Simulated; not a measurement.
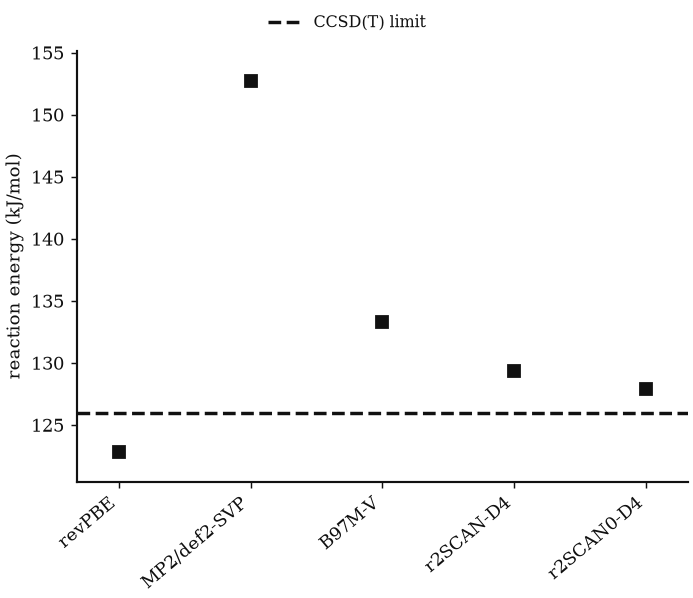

Electronic reaction energy of CH₅BO (BOC) + AsH₃ ([AsH3]) → BAsH₄ (B[AsH2]) + CH₄O (CO) (SMILES in brackets) at several levels (functionals in def2-TZVPP unless a basis is named), isolated molecules at PBE0-D4 triple-zeta geometries, minima by their frequencies, no zero-point or thermal terms. The line is frozen-core CCSD(T) at the basis limit (MP2 extrapolated from triple and quadruple zeta, plus CCSD(T) less MP2 in a smaller set). No dispersion term is added to revPBE. The distance of MP2/def2-SVP to the limit includes basis error.

What range do the values span, the line included?

Answer. From 122.8 kJ/mol (revPBE) to 152.7 kJ/mol (MP2/def2-SVP).

Give the values.

Answer.
| level | kJ/mol | less CCSD(T) limit |
| --- | --- | --- |
| revPBE | 122.8 | −3.1 |
| MP2/def2-SVP | 152.7 | 26.8 |
| B97M-V | 133.3 | 7.3 |
| r2SCAN-D4 | 129.4 | 3.4 |
| r2SCAN0-D4 | 127.9 | 2.0 |
| CCSD(T) limit | 125.9 | 0.0 |

Known limits of this run: no scalar relativity up to krypton; outer-core shells are correlated without core-valence functions, which makes the correlated values less sure.
